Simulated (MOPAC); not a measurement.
# C3H5 (SMILES [CH2]C=C) in MOPAC

Aim: energy and forces of C3H5.

The calculation is run with MOPAC 23.2.5.

5 further runs of the same task are left out: 1 that didn't finish, 4 set aside as unsound or not needed.

### 1 Starting point

C3H5: 8 atoms, total charge 0, spin state doublet. As SMILES, `[CH2]C=C`. Geometry: relaxed at PBE0-D4/def2-TZVP.

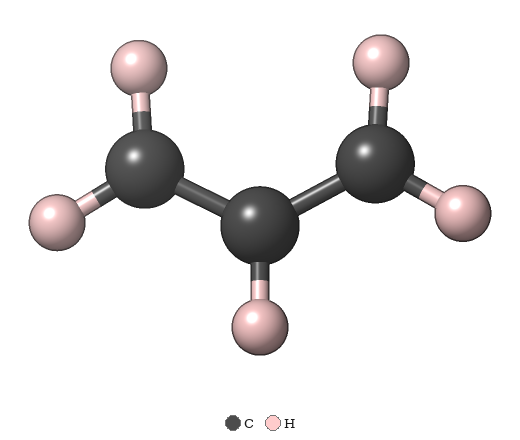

The structure, seen from a chosen angle (carbon dark grey, hydrogen pink).

### 2 The job

c3h5.mop

```
ITRY=5 CHARGE=0 UHF NSPA=162 RSOLV=1.0 1SCF GRADIENTS PL EPS=1.0 PM6-DH+ AUX(PRECISION=6) THREADS=1
C3H5
[CH2]C=C
C -0.457100 1 0.959200 1 -0.623300 1
C 0.342900 1 0.233000 1 0.231900 1
C 0.220600 1 -1.119900 1 0.463300 1
H -1.255800 1 0.480900 1 -1.179400 1
H -0.314100 1 2.022300 1 -0.765500 1
H 1.128300 1 0.766400 1 0.762900 1
H -0.544000 1 -1.703500 1 -0.037600 1
H 0.879200 1 -1.638400 1 1.147600 1
```

Run with:

```bash
mopac c3h5.mop
```

c3h5.out:

```text
MOPAC v23.2.5
PM6-DH+ CALCULATION RESULTS

 *  PM6-DH+    - CORRECT DISPERSION AND HYDROGEN BOND TERMS USING PM6-DH+
 *  UHF        - UNRESTRICTED HARTREE-FOCK CALCULATION
 *
 *
 *
 *                 CHARGE ON SYSTEM = 0
 *
 *
 *
 *  EPS=1.0    - USE COSMO IMPLICIT SOLVATION MODEL
 *  RSOLV=  1.000
 *  NSPA=  162
 *  1SCF       - DO 1 SCF AND THEN STOP
 *  THREADS=1  - MULTI-THREADING NOT USED
 *  ITRY=      - DO A MAXIMUM OF     5 ITERATIONS FOR SCF
 *  AUX        - OUTPUT AUXILIARY INFORMATION
 *  GRADIENTS  - ALL GRADIENTS TO BE PRINTED
 *  PL         - MONITOR CONVERGENCE IN DENSITY MATRIX
ITRY=5 CHARGE=0 UHF NSPA=162 RSOLV=1.0 1SCF GRADIENTS PL EPS=1.0 PM6-DH+ AUX(PRECISION=6) THREADS=1
 C3H5
 [CH2]C=C
   ATOM   CHEMICAL          X               Y               Z
  NUMBER   SYMBOL      (ANGSTROMS)     (ANGSTROMS)     (ANGSTROMS)

     1       C         -0.45710000  *   0.95920000  *  -0.62330000  *
     2       C          0.34290000  *   0.23300000  *   0.23190000  *
     3       C          0.22060000  *  -1.11990000  *   0.46330000  *
     4       H         -1.25580000  *   0.48090000  *  -1.17940000  *
     5       H         -0.31410000  *   2.02230000  *  -0.76550000  *
     6       H          1.12830000  *   0.76640000  *   0.76290000  *
     7       H         -0.54400000  *  -1.70350000  *  -0.03760000  *
     8       H          0.87920000  *  -1.63840000  *   1.14760000  *

          CARTESIAN COORDINATES

    NO.       ATOM           X           Y           Z

     1         C         -0.4571      0.9592     -0.6233
     2         C          0.3429      0.2330      0.2319
     3         C          0.2206     -1.1199      0.4633
     4         H         -1.2558      0.4809     -1.1794
     5         H         -0.3141      2.0223     -0.7655
     6         H          1.1283      0.7664      0.7629
     7         H         -0.5440     -1.7035     -0.0376
     8         H          0.8792     -1.6384      1.1476

 "Third-Generation Hydrogen-Bonding Corrections for Semiempirical QM Methods and Force Fields"

           Empirical Formula: C3 H5  =     8 atoms

      MOLECULAR POINT GROUP   :   C2v

          UHF CALCULATION, NO. OF ALPHA ELECTRONS =    9
                           NO. OF BETA  ELECTRONS =    8

 ALL CONVERGERS ARE NOW FORCED ON
 SHIFT=10, PULAY ON, CAMP-KING ON
 AND ITERATION COUNTER RESET

 ITERATION   1 PLS= 0.100E+01 0.000E+00 ENERGY     3215.019175 DELTAE 3115.0191745
 ITERATION   2 PLS= 0.141E+00 0.116E+00 ENERGY      103.939674 DELTAE-3111.0795005
 ITERATION   3 PLS= 0.690E-01 0.488E-01 ENERGY       39.743139 DELTAE  -64.1965350
 ITERATION   4 PLS= 0.304E-01 0.120E-01 ENERGY       36.513597 DELTAE   -3.2295416

          """""""""""""UNABLE TO ACHIEVE SELF-CONSISTENCE

          DELTAE=  -0.3230E+01     DELTAP=   0.3044E-01

 -------------------------------------------------------------------------------
 ITRY=5 CHARGE=0 UHF NSPA=162 RSOLV=1.0 1SCF GRADIENTS PL EPS=1.0 PM6-DH+ AUX(PRECISION=6) THREADS=1
 C3H5
 [CH2]C=C

     A FAILURE HAS OCCURRED, TREAT RESULTS WITH CAUTION!!
      ++++----**** FAILED TO ACHIEVE SCF. ****----++++

                              PM6-DH+ CALCULATION

 FOR SOME REASON THE SCF CALCULATION FAILED.

 THE RESULTS WOULD BE MEANINGLESS, SO WILL NOT BE PRINTED.
 TRY TO FIND THE REASON FOR THE FAILURE BY USING 'PL'.

 CHECK YOUR GEOMETRY AND ALSO TRY USING SHIFT OR PULAY.

 CLOSED-SHELL ORGANIC MOLECULES SHOULD HAVE GOOD SCF CONVERGENCE,
 CHECK THEIR TOTAL CHARGE WITH THE 'LEWIS' KEYWORD,
 AND CHECK THEIR PROTONATION WITH THE 'ADD-H' KEYWORD.

   ATOM   CHEMICAL          X               Y               Z
  NUMBER   SYMBOL      (ANGSTROMS)     (ANGSTROMS)     (ANGSTROMS)

     1       C         -0.45710000  *   0.95920000  *  -0.62330000  *
     2       C          0.34290000  *   0.23300000  *   0.23190000  *
     3       C          0.22060000  *  -1.11990000  *   0.46330000  *
     4       H         -1.25580000  *   0.48090000  *  -1.17940000  *
     5       H         -0.31410000  *   2.02230000  *  -0.76550000  *
     6       H          1.12830000  *   0.76640000  *   0.76290000  *
     7       H         -0.54400000  *  -1.70350000  *  -0.03760000  *
     8       H          0.87920000  *  -1.63840000  *   1.14760000  *

          THE SCF CALCULATION FAILED.

          UNABLE TO ACHIEVE SELF-CONSISTENCE

 *                                                                            *
 *     Error and normal termination messages reported in this calculation     *
 *                                                                            *
 * THE SCF CALCULATION FAILED.                                                *
 * UNABLE TO ACHIEVE SELF-CONSISTENCE                                         *
 * JOB ENDED NORMALLY                                                         *
 *                                                                            *

 TOTAL JOB TIME:             0.01 SECONDS

 == MOPAC DONE ==
```

Run time: 0.02 s. Hardware: 1 thread of Intel Xeon 6975P-C (Granite Rapids), shared host.

### 3 Diagnosis

The iterations ended before the threshold was met.

The telling line is `THE SCF CALCULATION FAILED.`. The cause is that the iteration cap is too low for convergence.
